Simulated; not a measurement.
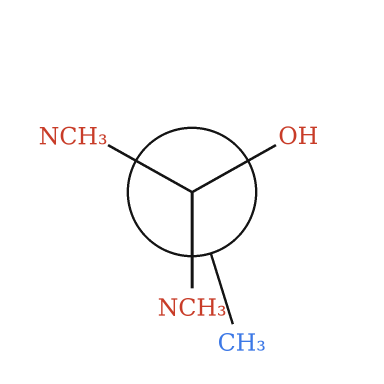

A Newman projection along the Mo–O bond, molybdenum in front; angles are drawn as computed, but eclipsed bonds slightly apart. Charge 0, singlet. The geometry was computed by an optimisation with PBE-D4/def2-SVP. No frequency run is at hand to confirm it as a minimum.

### Which molecule is it?

C3H10MoN2O2, C[N]=[Mo]([OH])(=[N]C)[O]C

### What is the torsion angle from the front OH to the back CH3? The sign is positive where the front bond must turn clockwise to cover the back bond.

104°, anticlinal.

The run behind this (18 atoms in its input) took 75 s (wall time) on one NVIDIA H100 GPU, with 4 threads of AMD EPYC 7R13. The host and GPU were shared, so the time is rough. The program was a development build.
